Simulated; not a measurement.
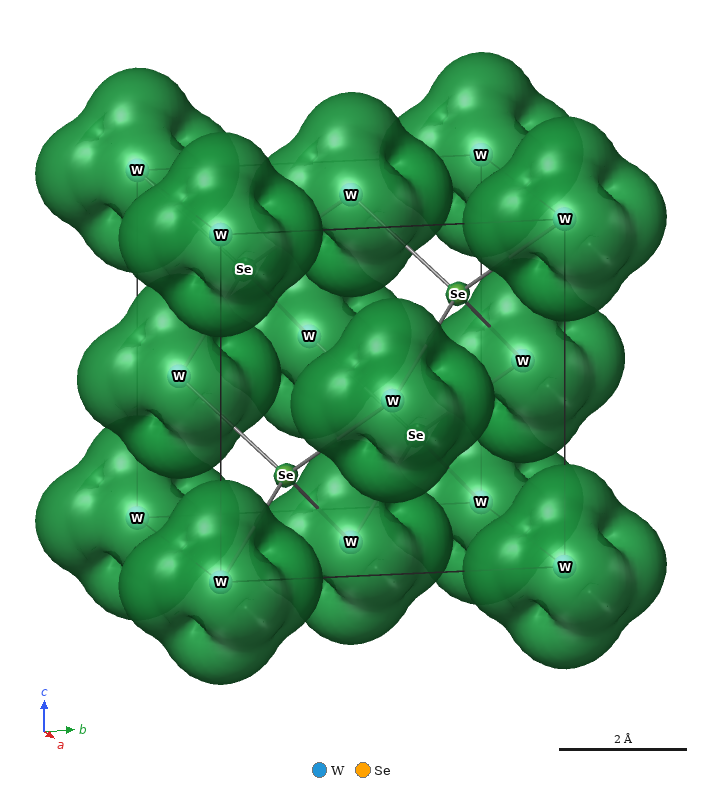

WSe. Isosurface of the spin density at +0.03 e/Å³ (green), seen slightly off an axis. Sticks mark near contacts.

Space group F-43m; started from the zinc blende prototype, which need not be the ambient phase; computed pressure about 4 GPa in this cell; spin-polarised.

Method: DFT HSE06, scalar-relativistic, plane waves, PAW.

In a PAW calculation such maps are meaningful between the atoms, not at the nuclei.

```cif
data_structure
_symmetry_space_group_name_H-M 'P 1'
_symmetry_Int_Tables_number 1
_cell_length_a 5.5847
_cell_length_b 5.5847
_cell_length_c 5.5847
_cell_angle_alpha 90.000
_cell_angle_beta 90.000
_cell_angle_gamma 90.000
_cell_volume 174.18
loop_
_atom_site_label
_atom_site_type_symbol
_atom_site_fract_x
_atom_site_fract_y
_atom_site_fract_z
_atom_site_occupancy
W1 W 0.50000 0.50000 0.00000 1
W2 W 0.00000 0.50000 0.50000 1
W3 W 0.00000 0.00000 0.00000 1
W4 W 0.50000 0.00000 0.50000 1
Se1 Se 0.25000 0.75000 0.25000 1
Se2 Se 0.75000 0.75000 0.75000 1
Se3 Se 0.75000 0.25000 0.25000 1
Se4 Se 0.25000 0.25000 0.75000 1
```

### Where is the spin, and how is it ordered?

The largest spin moments sit on W: +0.9 μB (×4) in one cell of 8 atoms: parallel main moments, as they must be, since the calculation's own cell holds one magnetic site. The cell of the calculation (2 atoms) carries 1.4 μB of net spin moment.

The HSE06 single point behind this (2 atoms in its input) needed 1.7 min (wall time) on one thread of Arm Neoverse V1, with a peak memory of 1.4 GiB. Command: `dft run input.yaml --threads 1 --pin off --max-ram 2560MiB --backend cpu --events-out ev --progress --plain --runs-dir out`. The host was shared, so the time is rough. The program was a development build.
